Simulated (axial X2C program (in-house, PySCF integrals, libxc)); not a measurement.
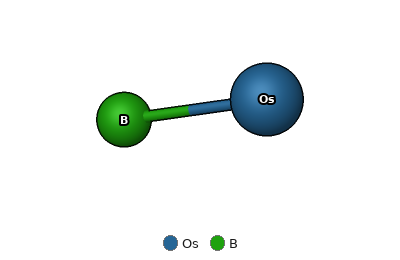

**Figure 1.** The molecule at the reference distance of 1.814 Å.

OsB⁻: relativistic diatomic calculation

OsB⁻, single determinant with Ω = 1. Level asked for: HF, two-component X2C with atomic mean-field Coulomb and Gaunt terms, Os dyall-acv3z, B dyall-av3z (cores contracted) (axial X2C program (in-house, PySCF integrals, libxc)).

**Input**
```
{"zs": [76, 5], "q": -1, "bas": ["dyall-acv3z", "dyall-av3z"], "levels": ["PBE0", "HF", "B3LYP"], "cc": true, "r0": 2.14, "thr": -2.0, "nmax": 90, "npts": 10, "nst": 2, "ntry": 6}
```

The line is the task of a batch: nuclear charges, charge, bases, the levels to run, a first guess of the distance and further settings. This report covers HF with spin-orbit coupling. The log is that of the reference distance 1.814 Å.

Hardware: 1 CPU thread, shared host.

The run was one of a batch that the task file lists, launched with:
```bash
python <driver script> task.json out
```

**The program's output**
```
two-component X2C + atomic mean field  HF
basis functions 245  fitting functions 1241  grid points 5074
iter        total energy     max residual
   1     -17274.686274786     1.17e+00
   2     -17274.726549714     1.83e-02
   3     -17274.730163108     1.92e-02
   4     -17274.732701261     5.47e-03
   5     -17274.734457532     4.78e-03
   6     -17274.736225393     4.90e-03
   7     -17274.738024480     4.20e-03
   8     -17274.740276832     3.96e-03
   9     -17274.741853642     3.38e-03
  10     -17274.743336098     3.07e-03
  11     -17274.744442681     2.54e-03
  12     -17274.745474863     2.02e-03
  13     -17274.746125706     1.97e-03
  14     -17274.746832144     1.94e-03
  15     -17274.747749152     1.94e-03
  16     -17274.748050102     1.95e-03
  17     -17274.748673289     1.91e-03
  18     -17274.750777191     1.43e-03
  19     -17274.751403704     9.95e-04
  20     -17274.751763741     8.40e-04
  21     -17274.751934688     7.84e-04
  22     -17274.752118051     7.37e-04
  23     -17274.752145152     6.69e-04
  24     -17274.752257105     6.23e-04
  25     -17274.752267661     5.54e-04
  26     -17274.752285928     5.11e-04
  27     -17274.752320015     4.71e-04
  28     -17274.752335007     4.27e-04
  29     -17274.752344026     3.95e-04
  30     -17274.752353161     3.66e-04
  31     -17274.752359242     3.45e-04
  32     -17274.752367126     3.29e-04
  33     -17274.752372287     3.17e-04
  34     -17274.752379928     3.10e-04
  35     -17274.752386678     3.03e-04
  36     -17274.752392203     2.95e-04
  37     -17274.752401736     2.99e-04
  38     -17274.752408226     2.88e-04
  39     -17274.752424990     3.14e-04
  40     -17274.752435816     2.99e-04
  41     -17274.752443942     2.85e-04
  42     -17274.752473266     3.42e-04
  43     -17274.752487268     2.85e-04
  44     -17274.752494006     2.44e-04
  45     -17274.752516958     2.82e-04
  46     -17274.752528080     1.90e-04
  47     -17274.752532554     1.42e-04
  48     -17274.752534859     1.17e-04
  49     -17274.752538234     1.19e-04
  50     -17274.752540603     6.13e-05
  51     -17274.752541011     4.25e-05
  52     -17274.752541475     3.63e-05
  53     -17274.752541838     3.33e-05
  54     -17274.752542063     2.26e-05
  55     -17274.752542154     2.19e-05
  56     -17274.752542212     1.68e-05
  57     -17274.752542250     1.36e-05
  58     -17274.752542285     1.08e-05
  59     -17274.752542300     6.81e-06
  60     -17274.752542308     5.54e-06
  61     -17274.752542313     3.33e-06
  62     -17274.752542316     2.28e-06
  63     -17274.752542317     1.89e-06
converged
one-electron -23918.29175479  Coulomb 6891.50314310  exact exchange -343.41725375  xc functional 0.00000000  nuclear repulsion 110.85299898  atomic mean-field constant -15.39967585
correlated 12  virtual 322  natural virtual 90  E(MP2) -0.341226739  MP2 remainder -0.025210988
iter   CCSD correlation   residual
   1     -0.298635481   2.26e-01
   2     -0.316457548   1.26e-01
   3     -0.331182458   8.52e-02
   4     -0.337827714   4.55e-02
   5     -0.340757864   2.16e-02
   6     -0.341315740   9.61e-03
   7     -0.341465361   4.23e-03
   8     -0.341465568   2.19e-03
   9     -0.341439126   1.19e-03
  10     -0.341444142   6.42e-04
  11     -0.341429012   3.23e-04
  12     -0.341430573   1.73e-04
  13     -0.341428896   9.25e-05
  14     -0.341429833   5.56e-05
  15     -0.341431392   3.25e-05
  16     -0.341432868   1.83e-05
  17     -0.341433702   8.44e-06
  18     -0.341434029   4.35e-06
  19     -0.341434203   2.39e-06
  20     -0.341434286   1.28e-06
  21     -0.341434294   7.13e-07
(T) -0.02446989716321872  T1 0.1478  D1 0.2775  max T2 0.069
```

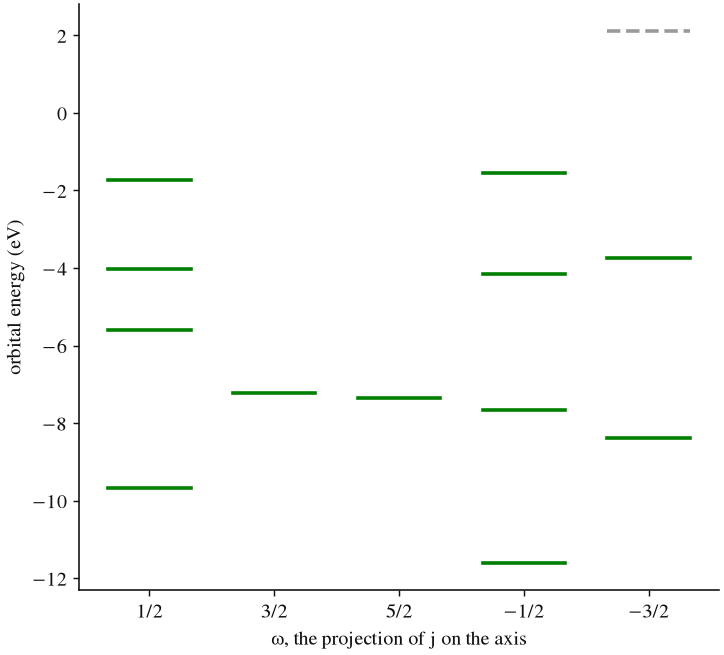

**Figure 2.** Orbital energies near the frontier at 1.81 Å, filled (solid) and empty (dashed). The highest filled spinor (−1/2; 35 % Os s, 26 % B p) lies at −1.54 eV, the lowest empty one (−3/2; 100 % Os p) at 2.11 eV.

**Outcome**

- outcome: 1 of 5 points not converged
- wall time: 44 s

**What went wrong**

1 of the 5 points of the curve did not converge at the level reported and have no energy. The SCF at the reference distance, whose log is shown, did converge. The curve is incomplete. Hartree–Fock lacks correlation, so it usually binds too weakly.
